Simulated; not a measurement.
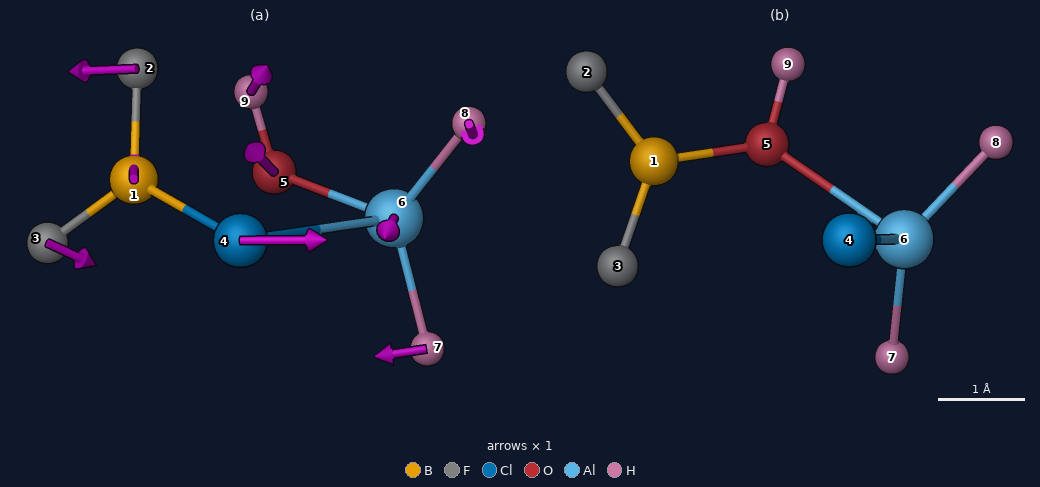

The structure of AlBH3OClF2 before (left) and after (right) a relaxation, at one scale. The purple arrows give the displacements, at their true length.

Style: ball-and-stick. Shown at a tilt.

The run was meant to prepare an end point of a later path (reaction) calculation, from a guessed geometry; whether the relaxed structure still is that end point isn't judged here.

All numbers below come from RKS PBE0-D4/6-31G*.

Input
```yaml
crystal:
  periodic: [false, false, false]
  atoms:
    - { symbol: B, position_ang: [0.093495, 0.179595, -0.051245] }
    - { symbol: F, position_ang: [-0.588526, 0.37386, 1.058664] }
    - { symbol: F, position_ang: [1.357062, 0.486702, -0.134434] }
    - { symbol: Cl, position_ang: [-0.780723, -0.310253, -1.523908] }
    - { symbol: O, position_ang: [0.001327, -2.223263, 0.930038] }
    - { symbol: Al, position_ang: [-0.984892, -2.887997, -0.337198] }
    - { symbol: H, position_ang: [-0.20798, -3.739859, -1.420471] }
    - { symbol: H, position_ang: [-2.563848, -2.770858, -0.182443] }
    - { symbol: H, position_ang: [-0.453915, -1.678427, 1.606798] }
basis:
  gaussian: { orbitals: "6-31G*" }
hamiltonian:
  xc: pbe0
  dispersion: d4
relax:
  f_tol: 0.03
  max_steps: 50
output:
  orbitals: {}
```

Launched with:
```bash
dft run input.yaml --threads 2 --pin off --max-ram 3072MiB --backend cpu --events-out ev --progress --plain --runs-dir out
```

Question: What changed between the two?

Answer: After 27 accepted moves (30 points after the start) the energy has fallen by 1.441 eV. The largest force component goes from 0.73 to 0.028 eV/Å. The line search rejected the trial steps at points 4, 8, 20 of the run, counted from 0. Cl4 moves most after the best rigid fit: 1.11 Å. Largest moves by element: Cl 1.11 Å, F 0.95 Å, B 0.90 Å, O 0.87 Å, H 0.65 Å, Al 0.62 Å. Some distances before and after: B1–Cl4 1.781 → 3.399 Å, B1–O5 2.597 → 1.389 Å, Cl4–Al6 2.845 → 2.148 Å, O5–Al6 1.738 → 2.064 Å. New bonds form, among them: B1–O5 (2.60 → 1.39 Å). Bonds break, among them: B1–Cl4 (1.78 → 3.40 Å). Bond angles that change, for instance: O5–Al6–H8 117.7° → 93.7°, O5–Al6–H7 115.3° → 103.1°, Al6–O5–H9 116.9° → 110.7°.

Cost: a run of the PBE0-D4/6-31G* relaxation behind this (9 atoms in its input) took 2 min on 2 threads of Arm Neoverse V1, with a peak memory of 0.23 GiB. The host was shared with other jobs. The program was a development build.
